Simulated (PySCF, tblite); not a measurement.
# C₂H₁₆F₂N₂S₂Si₄, a complex of two parts: infrared bands, interaction energy, NMR shifts, core binding energies and electronic excitations, part 3 of 4

tblite 0.8.0 and PySCF 2.14.0. Atoms count from 0, parts from 1. The steps go on from the part before.

### 6 Core holes by ΔSCF: SCAN, X2C

What the job is given:

```
{"job": {"kind": "xps", "holes": 4}, "charge": 0, "multiplicity": 1, "parts": [{"atoms": "0-13", "charge": 0, "multiplicity": 1}, {"atoms": "14-27", "charge": 0, "multiplicity": 1}]}
C     -0.155843     2.052410    -0.751890
S      0.117160     0.526508    -1.713589
Si     0.596586    -0.786945    -0.100387
F     -0.648777    -0.809480     0.928622
N      0.757050    -2.371068    -0.705604
Si     1.638580    -2.942535    -2.106353
H     -0.923530     1.877220    -0.005550
H      0.772381     2.358924    -0.279964
H     -0.485069     2.811832    -1.452534
H      1.677809    -0.235179     0.695689
H      0.457199    -3.082988    -0.060653
H      3.067377    -2.716279    -1.883594
H      1.115286    -2.227519    -3.262509
H      1.329406    -4.374264    -2.148197
C      5.250185    -2.359819    -5.625012
S      5.314795    -1.620014    -3.958254
Si     3.875221    -0.068420    -4.225312
F      2.606732    -0.699762    -4.993952
N      3.341252     0.510669    -2.712624
Si     4.249158     0.866390    -1.277891
H      4.229189    -2.645623    -5.854265
H      5.619696    -1.647363    -6.355679
H      5.888891    -3.236088    -5.604979
H      4.362221     0.943793    -5.148159
H      2.336923     0.607434    -2.637674
H      5.519040     1.449520    -1.703264
H      4.468406    -0.340157    -0.474891
H      3.438536     1.839579    -0.539108
```

With the program's defaults for keys left out, this is: delta-SCF UKS SCAN, pcX-2 on the ionised atom, pcseg-1 elsewhere, spin-free X2C.

Output:

```text
ground state, core basis on atom 1 (S), 314 functions
  cycle   1  E = -2353.74814596  |g| = 9.84e-01
  cycle   2  E = -2353.41803686  |g| = 1.63e+00
  cycle   3  E = -2353.93832440  |g| = 1.52e-01
  cycle   4  E = -2353.94289417  |g| = 6.21e-02
  cycle   5  E = -2353.94381384  |g| = 1.77e-02
  cycle   6  E = -2353.94389097  |g| = 6.01e-03
  cycle   7  E = -2353.94389238  |g| = 2.16e-03
  cycle   8  E = -2353.94389501  |g| = 7.15e-04
  cycle   9  E = -2353.94389483  |g| = 2.03e-04
  E(ground) = -2354.08939153 Eh
hole in S 2p of atom 1
  cycle   1  E = -2347.26051127  |g| = 1.53e+00
  cycle   2  E = -2345.32593019  |g| = 1.86e+00
  cycle   3  E = -2347.21575941  |g| = 8.49e-01
  cycle   4  E = -2347.68769210  |g| = 1.99e-01
  cycle   5  E = -2347.70102173  |g| = 1.70e-01
  cycle   6  E = -2347.71387425  |g| = 3.64e-02
  cycle   7  E = -2347.71427445  |g| = 1.74e-02
  cycle   8  E = -2347.71441640  |g| = 4.49e-03
  cycle   9  E = -2347.71442597  |g| = 1.88e-03
  cycle  10  E = -2347.71442660  |g| = 9.81e-04
  cycle  11  E = -2347.71442596  |g| = 6.02e-04
  cycle  12  E = -2347.71442686  |g| = 2.88e-04
  E(ion) = -2347.86678866 Eh   <S^2> = 0.7533   hole on atom = 1.001   binding energy = 169.326 eV
  2p3/2 = 169.060 eV   2p1/2 = 170.304 eV
ground state, core basis on atom 16 (Si), 314 functions
  cycle   1  E = -2353.90406537  |g| = 2.92e-01
  cycle   2  E = -2353.90368127  |g| = 7.34e-02
  cycle   3  E = -2353.90303315  |g| = 8.04e-02
  cycle   4  E = -2353.90472025  |g| = 1.43e-02
  cycle   5  E = -2353.90476431  |g| = 3.33e-03
  cycle   6  E = -2353.90476748  |g| = 4.70e-04
  E(ground) = -2354.02339627 Eh
hole in Si 2p of atom 16
  cycle   1  E = -2349.59161588  |g| = 1.25e+00
  cycle   2  E = -2347.06817321  |g| = 2.16e+00
  cycle   3  E = -2349.64590293  |g| = 6.70e-01
  cycle   4  E = -2349.90256011  |g| = 1.91e-01
  cycle   5  E = -2349.91090968  |g| = 1.52e-01
  cycle   6  E = -2349.92127296  |g| = 3.15e-02
  cycle   7  E = -2349.92169923  |g| = 1.13e-02
  cycle   8  E = -2349.92175503  |g| = 3.80e-03
  cycle   9  E = -2349.92175866  |g| = 1.44e-03
  cycle  10  E = -2349.92176110  |g| = 5.52e-04
  cycle  11  E = -2349.92176295  |g| = 2.05e-04
  E(ion) = -2350.05211596 Eh   <S^2> = 0.7516   hole on atom = 1.003   binding energy = 108.064 eV
  2p3/2 = 107.797 eV   2p1/2 = 108.426 eV
ground state, core basis on atom 18 (N), 303 functions
  cycle   1  E = -2353.81238153  |g| = 7.75e-02
  cycle   2  E = -2353.81230754  |g| = 3.62e-02
  cycle   3  E = -2353.81232275  |g| = 3.70e-02
  cycle   4  E = -2353.81256491  |g| = 4.85e-03
  cycle   5  E = -2353.81257434  |g| = 1.06e-03
  cycle   6  E = -2353.81257413  |g| = 2.71e-04
  E(ground) = -2353.96987885 Eh
hole in N 1s of atom 18
  cycle   1  E = -2338.24305279  |g| = 1.87e+00
  cycle   2  E = -2336.96269620  |g| = 2.35e+00
  cycle   3  E = -2338.84143574  |g| = 5.00e-01
  cycle   4  E = -2338.91319972  |g| = 3.08e-01
  cycle   5  E = -2338.96770763  |g| = 8.70e-02
  cycle   6  E = -2338.97090277  |g| = 2.42e-02
  cycle   7  E = -2338.97112521  |g| = 9.06e-03
  cycle   8  E = -2338.97116067  |g| = 3.61e-03
  cycle   9  E = -2338.97116742  |g| = 8.81e-04
  cycle  10  E = -2338.97116803  |g| = 5.76e-04
  cycle  11  E = -2338.97116711  |g| = 1.65e-04
  E(ion) = -2339.12720460 Eh   <S^2> = 0.7650   hole on atom = 1.000   binding energy = 403.890 eV
ground state, core basis on atom 19 (Si), 314 functions
  cycle   1  E = -2353.89268281  |g| = 2.88e-01
  cycle   2  E = -2353.89276762  |g| = 4.12e-02
  cycle   3  E = -2353.89277935  |g| = 3.10e-02
  cycle   4  E = -2353.89289548  |g| = 8.95e-03
  cycle   5  E = -2353.89291399  |g| = 1.34e-03
  cycle   6  E = -2353.89291646  |g| = 2.30e-04
  E(ground) = -2354.01120713 Eh
hole in Si 2p of atom 19
  cycle   1  E = -2349.61633623  |g| = 1.24e+00
  cycle   2  E = -2346.68948320  |g| = 2.04e+00
  cycle   3  E = -2349.61035882  |g| = 7.15e-01
  cycle   4  E = -2349.91412077  |g| = 2.11e-01
  cycle   5  E = -2349.92774403  |g| = 1.66e-01
  cycle   6  E = -2349.94012493  |g| = 4.20e-02
  cycle   7  E = -2349.94093262  |g| = 1.42e-02
  cycle   8  E = -2349.94101688  |g| = 5.18e-03
  cycle   9  E = -2349.94102636  |g| = 1.69e-03
  cycle  10  E = -2349.94102788  |g| = 5.89e-04
  cycle  11  E = -2349.94102887  |g| = 2.06e-04
  E(ion) = -2350.07053805 Eh   <S^2> = 0.7517   hole on atom = 1.002   binding energy = 107.231 eV
  2p3/2 = 107.000 eV   2p1/2 = 107.624 eV

== part 1 alone, relaxed ==
ground state, core basis on atom 1 (S), 178 functions
  cycle   1  E = -1176.95615530  |g| = 7.01e-01
  cycle   2  E = -1176.79617508  |g| = 1.14e+00
  cycle   3  E = -1177.05118848  |g| = 1.07e-01
  cycle   4  E = -1177.05336384  |g| = 4.67e-02
  cycle   5  E = -1177.05382924  |g| = 1.37e-02
  cycle   6  E = -1177.05386913  |g| = 4.51e-03
  cycle   7  E = -1177.05387430  |g| = 1.54e-03
  cycle   8  E = -1177.05387124  |g| = 5.33e-04
  cycle   9  E = -1177.05387472  |g| = 1.47e-04
  E(ground) = -1177.11860121 Eh
hole in S 2p of atom 1
  cycle   1  E = -1170.38256099  |g| = 1.53e+00
  cycle   2  E = -1168.81167009  |g| = 1.76e+00
  cycle   3  E = -1170.34705099  |g| = 9.25e-01
  cycle   4  E = -1170.80252919  |g| = 1.98e-01
  cycle   5  E = -1170.82183309  |g| = 1.30e-01
  cycle   6  E = -1170.82978447  |g| = 3.80e-02
  cycle   7  E = -1170.83020584  |g| = 2.10e-02
  cycle   8  E = -1170.83035069  |g| = 2.66e-03
  cycle   9  E = -1170.83035148  |g| = 1.65e-03
  cycle  10  E = -1170.83035371  |g| = 5.76e-04
  cycle  11  E = -1170.83035452  |g| = 2.98e-04
  E(ion) = -1170.90187287 Eh   <S^2> = 0.7532   hole on atom = 1.001   binding energy = 169.166 eV
  2p3/2 = 168.907 eV   2p1/2 = 170.153 eV

== part 2 alone, relaxed ==
ground state, core basis on atom 2 (Si), 178 functions
  cycle   1  E = -1176.91395267  |g| = 7.12e-01
  cycle   2  E = -1176.74572806  |g| = 1.18e+00
  cycle   3  E = -1177.01277984  |g| = 1.01e-01
  cycle   4  E = -1177.01476888  |g| = 4.39e-02
  cycle   5  E = -1177.01522328  |g| = 1.32e-02
  cycle   6  E = -1177.01526370  |g| = 4.06e-03
  cycle   7  E = -1177.01526933  |g| = 1.48e-03
  cycle   8  E = -1177.01527048  |g| = 5.43e-04
  cycle   9  E = -1177.01527030  |g| = 1.08e-04
  E(ground) = -1177.05230256 Eh
hole in Si 2p of atom 2
  cycle   1  E = -1172.69930640  |g| = 1.24e+00
  cycle   2  E = -1172.05554280  |g| = 1.49e+00
  cycle   3  E = -1172.85760467  |g| = 4.94e-01
  cycle   4  E = -1173.01440674  |g| = 1.23e-01
  cycle   5  E = -1173.02243410  |g| = 5.10e-02
  cycle   6  E = -1173.02362450  |g| = 2.42e-02
  cycle   7  E = -1173.02389904  |g| = 6.28e-03
  cycle   8  E = -1173.02391541  |g| = 1.67e-03
  cycle   9  E = -1173.02391766  |g| = 8.01e-04
  cycle  10  E = -1173.02391593  |g| = 2.87e-04
  E(ion) = -1173.07303579 Eh   <S^2> = 0.7515   hole on atom = 1.003   binding energy = 108.281 eV
  2p3/2 = 108.013 eV   2p1/2 = 108.642 eV
ground state, core basis on atom 4 (N), 167 functions
  cycle   1  E = -1176.92209041  |g| = 7.78e-02
  cycle   2  E = -1176.92199430  |g| = 3.78e-02
  cycle   3  E = -1176.92204526  |g| = 3.67e-02
  cycle   4  E = -1176.92229827  |g| = 4.82e-03
  cycle   5  E = -1176.92230166  |g| = 1.14e-03
  cycle   6  E = -1176.92230187  |g| = 2.49e-04
  E(ground) = -1176.99912722 Eh
hole in N 1s of atom 4
  cycle   1  E = -1161.34604723  |g| = 1.87e+00
  cycle   2  E = -1158.72126590  |g| = 2.55e+00
  cycle   3  E = -1161.74066417  |g| = 7.26e-01
  cycle   4  E = -1162.01510633  |g| = 2.71e-01
  cycle   5  E = -1162.05112405  |g| = 1.34e-01
  cycle   6  E = -1162.06145377  |g| = 3.97e-02
  cycle   7  E = -1162.06212197  |g| = 1.57e-02
  cycle   8  E = -1162.06219677  |g| = 5.53e-03
  cycle   9  E = -1162.06221310  |g| = 1.17e-03
  cycle  10  E = -1162.06221442  |g| = 3.45e-04
  E(ion) = -1162.13754789 Eh   <S^2> = 0.7645   hole on atom = 1.000   binding energy = 404.404 eV
ground state, core basis on atom 5 (Si), 178 functions
  cycle   1  E = -1177.00335050  |g| = 2.88e-01
  cycle   2  E = -1177.00343697  |g| = 4.29e-02
  cycle   3  E = -1177.00343181  |g| = 3.36e-02
  cycle   4  E = -1177.00357885  |g| = 1.04e-02
  cycle   5  E = -1177.00360188  |g| = 1.27e-03
  cycle   6  E = -1177.00360290  |g| = 2.56e-04
  E(ground) = -1177.04094173 Eh
hole in Si 2p of atom 5
  cycle   1  E = -1172.72622737  |g| = 1.23e+00
  cycle   2  E = -1171.30422013  |g| = 1.47e+00
  cycle   3  E = -1172.73906564  |g| = 6.40e-01
  cycle   4  E = -1173.02143196  |g| = 1.66e-01
  cycle   5  E = -1173.03242823  |g| = 1.46e-01
  cycle   6  E = -1173.04307086  |g| = 3.35e-02
  cycle   7  E = -1173.04359760  |g| = 1.03e-02
  cycle   8  E = -1173.04364915  |g| = 5.22e-03
  cycle   9  E = -1173.04366251  |g| = 1.33e-03
  cycle  10  E = -1173.04366358  |g| = 5.49e-04
  cycle  11  E = -1173.04366382  |g| = 1.69e-04
  E(ion) = -1173.09149949 Eh   <S^2> = 0.7517   hole on atom = 1.002   binding energy = 107.470 eV
  2p3/2 = 107.233 eV   2p1/2 = 107.857 eV
```

Run time: 2.7 min. Hardware: 1 thread of Arm Neoverse V2, shared host; peak memory 1.2 GiB.

Binding energies by hole, beside the orbital energy of the ground state; the difference holds orbital relaxation and, for a density functional, its self-interaction error:

| hole | stands for | environment | ΔSCF (eV; 2p as the shell's mean) | −ε (eV) | ⟨S²⟩ |
| --- | --- | --- | --- | --- | --- |
| S2p on S1 | S1 | sulfur bonded to C, Si | 169.47 | 158.2 | 0.753 |
| Si2p on Si16 | Si16 | silicon bonded to F, N, S, H | 108.01 | 97.4 | 0.752 |
| N1s on N18 | N18 | nitrogen bonded to 2 Si, H | 403.89 | 385.5 | 0.765 |
| Si2p on Si19 | Si19 | silicon bonded to N, 3 H | 107.21 | 96.4 | 0.752 |

With the spin-orbit splitting: S1 2p3/2 169.06, 2p1/2 170.30 eV; Si16 2p3/2 107.80, 2p1/2 108.43 eV; Si19 2p3/2 107.00, 2p1/2 107.62 eV. The table gives each 2p level as the mean over the whole 2p shell (two parts 2p3/2, one part 2p1/2), which differs a little from the single hole in the log.

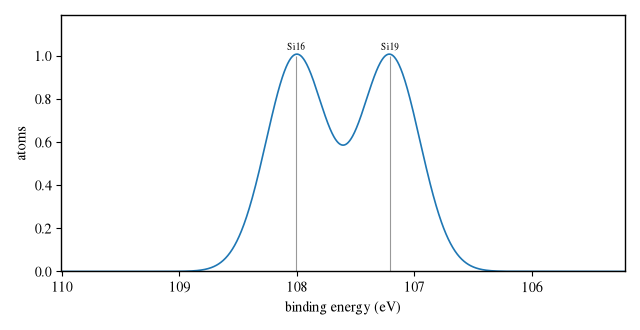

The Si2p photoelectron lines, weighted by the number of atoms. Only 2 of the 4 Si atoms are covered by sound results. Lines are broadened to a width of 0.60 eV (Gaussian).

Against the parts alone, each relaxed by itself:

| hole | alone (eV) | in the cluster | change (eV) |
| --- | --- | --- | --- |
| S2p on S1 | 169.32 | 169.47 | +0.15 |
| Si2p on Si16 | 108.22 | 108.01 | -0.22 |
| N1s on N18 | 404.40 | 403.89 | -0.51 |
| Si2p on Si19 | 107.44 | 107.21 | -0.23 |

### 7 Excited states and response: CAM-B3LYP/def2-SVP

Settings changed since step 6:

```diff
@@ -1,2 +1,2 @@
-{"job": {"kind": "xps", "holes": 4}, "charge": 0, "multiplicity": 1, "parts": [{"atoms": "0-13", "charge": 0, "multiplicity": 1}, {"atoms": "14-27", "charge": 0, "multiplicity": 1}]}
+{"job": {"kind": "uv", "xc": "CAM-B3LYP", "basis": "def2-SVP", "nstates": 6, "ntriplets": 2, "ip": false}, "charge": 0, "multiplicity": 1, "parts": [{"atoms": "0-13", "charge": 0, "multiplicity": 1}, {"atoms": "14-27", "charge": 0, "multiplicity": 1}]}
 C     -0.155843     2.052410    -0.751890
```

Method: TDDFT CAM-B3LYP/def2-SVP, vertical, gas phase, core orbitals frozen in the response.

Output:

```text
coarse grid: 26136 points
cycle   1  E = -2348.1616100372  dE =  8.668e-01  |g| = 9.594e-01  |ddm| = 5.072e+00
cycle   2  E = -2348.1200695441  dE =  4.154e-02  |g| = 1.145e+00  |ddm| = 1.745e+00
cycle   3  E = -2348.3474365738  dE = -2.274e-01  |g| = 7.434e-02  |ddm| = 8.950e-01
cycle   4  E = -2348.3485328521  dE = -1.096e-03  |g| = 3.364e-02  |ddm| = 1.224e-01
cycle   5  E = -2348.3487919540  dE = -2.591e-04  |g| = 9.823e-03  |ddm| = 4.547e-02
cycle   6  E = -2348.3488120435  dE = -2.009e-05  |g| = 2.888e-03  |ddm| = 1.070e-02
cycle   7  E = -2348.3488141732  dE = -2.130e-06  |g| = 5.597e-04  |ddm| = 3.944e-03
final grid: 224760 points
cycle   8  E = -2348.6133908252  dE = -3.155e-05  |g| = 3.835e-03  |ddm| = 1.918e-02
cycle   9  E = -2348.6133905641  dE =  2.612e-07  |g| = 4.260e-03  |ddm| = 6.743e-03
cycle  10  E = -2348.6133943558  dE = -3.792e-06  |g| = 3.540e-04  |ddm| = 3.285e-03
cycle  11  E = -2348.6133943796  dE = -2.386e-08  |g| = 1.786e-04  |ddm| = 4.696e-04
cycle  12  E = -2348.6133943874  dE = -7.756e-09  |g| = 3.989e-05  |ddm| = 2.177e-04
cycle  13  E = -2348.6133943879  dE = -5.039e-10  |g| = 6.113e-06  |ddm| = 5.991e-05
converged SCF energy = -2348.6133943879

Static polarisability (au): isotropic 149.481, principal 126.789 144.338 177.317

Singlet excitations
state   eV       nm        f      main configurations
  1   5.7854    214.3   0.00105   H->L+1 0.60, H->L 0.18
  2   6.1478    201.7   0.00061   H-1->L 0.56, H-1->L+1 0.19
  3   6.5677    188.8   0.00256   H-3->L 0.70, H-3->L+1 0.10
  4   6.6236    187.2   0.00899   H-2->L+1 0.51, H-2->L 0.28, H-1->L+1 0.09
  5   7.1508    173.4   0.02528   H-1->L+2 0.33, H-1->L 0.18, H-2->L+1 0.09
  6   7.2166    171.8   0.00178   H->L 0.17, H-2->L 0.11, H-2->L+2 0.11

Triplet excitations (Tamm-Dancoff, eV): 5.3083 5.6764

== part 1 alone, relaxed ==
coarse grid: 13072 points
cycle   1  E = -1174.0768225556  dE =  4.022e-01  |g| = 6.791e-01  |ddm| = 3.571e+00
cycle   2  E = -1174.0582666191  dE =  1.856e-02  |g| = 8.032e-01  |ddm| = 1.215e+00
cycle   3  E = -1174.1699720391  dE = -1.117e-01  |g| = 5.291e-02  |ddm| = 6.178e-01
cycle   4  E = -1174.1705284410  dE = -5.564e-04  |g| = 2.414e-02  |ddm| = 8.765e-02
cycle   5  E = -1174.1706637414  dE = -1.353e-04  |g| = 6.805e-03  |ddm| = 3.257e-02
cycle   6  E = -1174.1706733968  dE = -9.655e-06  |g| = 2.042e-03  |ddm| = 7.393e-03
final grid: 112384 points
cycle   7  E = -1174.3029281205  dE = -1.270e-05  |g| = 4.642e-03  |ddm| = 1.230e-02
cycle   8  E = -1174.3029262431  dE =  1.877e-06  |g| = 5.675e-03  |ddm| = 8.050e-03
cycle   9  E = -1174.3029327221  dE = -6.479e-06  |g| = 2.821e-04  |ddm| = 4.277e-03
cycle  10  E = -1174.3029327396  dE = -1.752e-08  |g| = 1.027e-04  |ddm| = 3.394e-04
cycle  11  E = -1174.3029327425  dE = -2.904e-09  |g| = 2.977e-05  |ddm| = 1.425e-04
cycle  12  E = -1174.3029327428  dE = -2.456e-10  |g| = 6.284e-06  |ddm| = 3.677e-05
converged SCF energy = -1174.3029327428

Static polarisability (au): isotropic 73.918, principal 59.107 69.268 93.378

Singlet excitations
state   eV       nm        f      main configurations
  1   5.8024    213.7   0.00223   H->L 0.81, H->L+1 0.10
  2   6.4864    191.1   0.00526   H-1->L 0.92
  3   7.1665    173.0   0.01856   H->L+2 0.66
  4   7.5350    164.5   0.00575   H-1->L+1 0.60, H-1->L+2 0.13, H-2->L 0.13
  5   7.7032    161.0   0.00483   H-2->L 0.43, H->L+1 0.22, H-1->L+2 0.13
  6   7.9588    155.8   0.03102   H->L+3 0.35, H-2->L 0.15, H->L+1 0.14

Triplet excitations (Tamm-Dancoff, eV): 5.3336 6.1257
```

It took 2.4 min on 1 thread of Arm Neoverse V2, shared host; peak memory 1.8 GiB.

The orbitals next to the gap, with their largest atomic shares:

| orbital | eV | atoms |
| --- | --- | --- |
| HOMO−3 | -9.01 | N4 50 %, S1 12 %, Si2 8 % |
| HOMO−2 | -8.82 | N18 47 %, S15 13 %, Si16 7 % |
| HOMO−1 | -8.56 | S1 69 %, N18 8 %, N4 5 % |
| HOMO | -8.14 | S15 80 %, Si16 4 % |
| LUMO | 1.07 | Si5 22 %, Si2 18 %, Si19 10 % |
| LUMO+1 | 1.30 | Si19 19 %, Si16 16 %, S15 10 % |
| LUMO+2 | 1.95 | Si2 26 %, Si5 17 %, Si19 17 % |

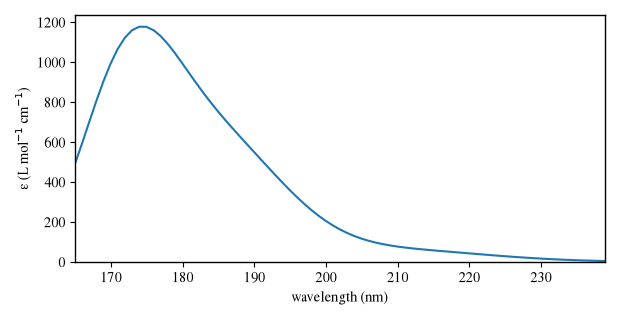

Absorption spectrum: each of the 6 states is a Gaussian band of 0.4 eV half-width at 1/e. Beyond the last state computed it falls off for lack of states.

Further results of this job:

| property | computed |
| --- | --- |
| dipole moment (D) | 0.66 |
| polarisability (Å³) | 22.15 |
| HOMO–LUMO gap (eV) | 9.21 |
| −ε(HOMO) (eV) | 8.14 |

Against the parts alone, each relaxed by itself:

| part | S1 alone (eV) | f | α alone (Å³) |
| --- | --- | --- | --- |
| 1 | 5.80 | 0.002 | 10.95 |
| 2 | 5.80 | 0.002 | 10.95 |

[end of part 3 of 4]
